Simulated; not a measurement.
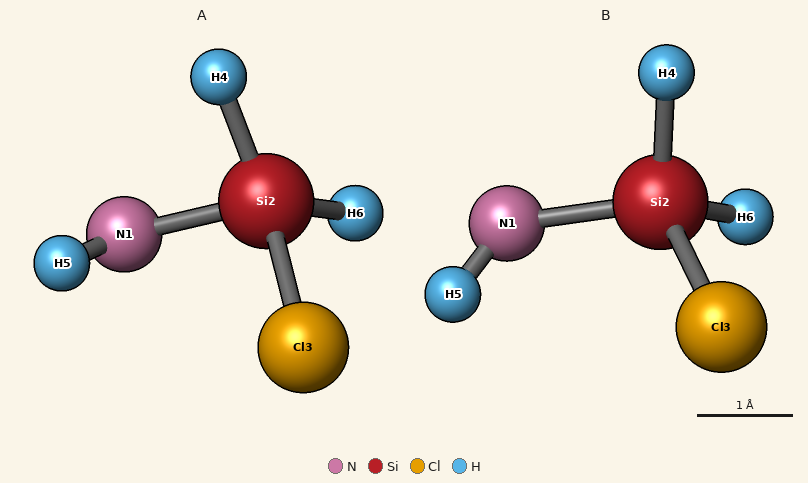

Two geometries of SiNH₃Cl (multiplicity 2), drawn at one scale. One is the start of a relaxation, the other its converged end. The picture is a ball-and-stick view, seen from a free direction.

Theory: UKS PBE0/def2-mTZVP. Set-up: collinear spin; force threshold 0.02 eV/Å; at most 50 steps.

### Which one is relaxed?

Structure B is the relaxed one. The run was meant to prepare an end point of a later path (hydrogen shift) calculation, from a guessed geometry; whether the relaxed structure still is that end point isn't judged here. The largest move after the best rigid fit is that of H4, 0.51 Å. By element the largest moves are H 0.51 Å, Cl 0.32 Å, N 0.25 Å, Si 0.11 Å. Near-neighbour distances that change, for instance: N1–Si2 1.654 → 1.735 Å, Si2–Cl3 2.026 → 2.074 Å, Si2–H4 1.440 → 1.480 Å, Si2–H6 1.494 → 1.480 Å. Among the angles between lasting bonds that change: Cl3–Si2–H4 128.7° → 107.6°, N1–Si2–H4 87.5° → 106.7°, N1–Si2–Cl3 103.7° → 116.2°. Among other motions, groups turn about N1–Si2 by about 40°. Over 8 accepted moves (11 points after the start) the energy falls by 18.2 kcal/mol. The largest force component goes from 2.2 to 0.0018 eV/Å. The line search rejected the trial steps at points 4, 6, 9 of the run, counted from 0. The forces were under the threshold at step 8 (counted from 0), but the run went on from there. Cost: 26 s on 2 threads of Arm Neoverse V1, on a shared host, peak memory 0.17 GiB.
